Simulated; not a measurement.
# NP: interaction energy of a dimer with the counterpoise correction

How strongly do two molecules of NP bind, and how much of that is basis error? Wanted for NP: the interaction energy of a dimer with the counterpoise correction.

All numbers are computed with an electronic-structure code through its Python package. Level of theory: MP2/def2-SVP.

## (1) The structure

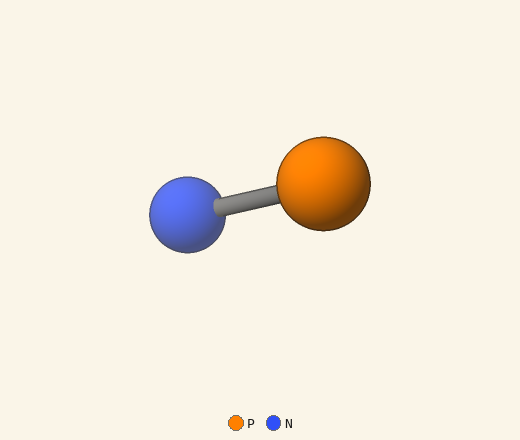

The structure that the script starts from, seen from a chosen angle (phosphorus orange, nitrogen blue).

No structure file is read: the coordinates are typed or built in the script.

## (2) Script

Contents of np_run.py:

```python
import dft

BASIS = "def2-SVP"
LEVEL = "mp2"

FIRST = [
    ("P", (0.0, 0.0, -0.86)),
    ("N", (0.0, 0.0, 0.86)),
]
SECOND = [
    ("P", (-2.9094, -0.804, 0.7358)),
    ("N", (-3.0445, -2.4832, 1.0827)),
]

def energy(atoms, ghosts=()):
    molecule = dft.Crystal.molecule()
    for symbol, xyz in atoms:
        molecule = molecule.atom(symbol, xyz)
    calc = (
        molecule.calculation()
        .basis(gaussian=BASIS)
        .correlation(LEVEL)
    )
    deck = calc.input()
    if ghosts:
        deck = deck.set(dft.key.basis.gaussian.ghost_atoms, [{"symbol": s, "position_ang": list(xyz)} for s, xyz in ghosts])
    return dft.Session.from_dict(deck).plan().execute().report["free_energy_ev"]

both = energy(FIRST + SECOND)
alone = energy(FIRST) + energy(SECOND)
ghosted = energy(FIRST, SECOND) + energy(SECOND, FIRST)
print(f"dimer {both:.6f} eV")
print(f"interaction, uncorrected   {23.060548 * (both - alone):8.3f} kcal/mol")
print(f"interaction, counterpoise  {23.060548 * (both - ghosted):8.3f} kcal/mol")
print(f"basis-set superposition    {23.060548 * (alone - ghosted):8.3f} kcal/mol")
```

## (3) The calls as engine input

The package turns the script's settings into the engine's input (first run):

```yaml
crystal:
  periodic: [false, false, false]
  atoms:
    - { symbol: P, position_ang: [0.0, 0.0, -0.86] }
    - { symbol: "N", position_ang: [0.0, 0.0, 0.86] }
    - { symbol: P, position_ang: [-2.9094, -0.804, 0.7358] }
    - { symbol: "N", position_ang: [-3.0445, -2.4832, 1.0827] }
basis:
  gaussian:
    orbitals: def2-SVP
correlation:
  method: mp2
```

## (4) The run

Launch:

```console
> python np_run.py
```

The log of the run:

```text
dimer -21510.466436 eV
interaction, uncorrected     11.622 kcal/mol
interaction, counterpoise    13.318 kcal/mol
basis-set superposition       1.696 kcal/mol
```

Run time: 3 s. Hardware: 1 thread of Intel Xeon 6975P-C (Granite Rapids), shared host; peak memory 0.19 GiB.

## (5) Inputs of later runs

The engine's inputs for some of the other runs:

Run 2, against run 1:

```diff
@@ -6,2 +5,0 @@
-    - { symbol: P, position_ang: [-2.9094, -0.804, 0.7358] }
-    - { symbol: "N", position_ang: [-3.0445, -2.4832, 1.0827] }
```

Run 3, against run 1:

```diff
@@ -4,2 +3,0 @@
-    - { symbol: P, position_ang: [0.0, 0.0, -0.86] }
-    - { symbol: "N", position_ang: [0.0, 0.0, 0.86] }
```

Run 4, against run 1:

```diff
@@ -6,2 +5,0 @@
-    - { symbol: P, position_ang: [-2.9094, -0.804, 0.7358] }
-    - { symbol: "N", position_ang: [-3.0445, -2.4832, 1.0827] }
@@ -10,0 +9,3 @@
+    ghost_atoms:
+      - { symbol: P, position_ang: [-2.9094, -0.804, 0.7358] }
+      - { symbol: "N", position_ang: [-3.0445, -2.4832, 1.0827] }
```

Lines on the test bed's own set-up are left out of the output.

## (6) The engine's runs

The 5 runs, in the order started:

```tsv
run	system	ghost atoms	energy (eV)	iterations in all	CPU time (s)
1	N2P2	not set	-21510.4664	80	1.3
2	NP	not set	-10755.4851	82	0.21
3	NP	not set	-10755.4853	75	0.18
4	NP	a list of 2	-10755.5362	55	0.47
5	NP	a list of 2	-10755.5078	55	0.47
```

Totals carry meaning only in balanced differences at one level of theory.

## (7) Outcome

| quantity | value |
| --- | --- |
| interaction energy, uncorrected | 11.622 kcal/mol |
| interaction energy, counterpoise | 13.318 kcal/mol |
| runs compared | 5 |

In words: The pair is unbound at this geometry and level. Uncorrected it is 11.622 kcal/mol, with the counterpoise correction 13.318 kcal/mol; the difference, 1.70 kcal/mol, is the superposition error. The pose is repulsive. Notes:
- The dimer is a generated trial pose of unrelaxed monomers, not a minimum, so the figure is no binding energy, and the basis set is small.
- The spin state was assumed, and another may lie lower.
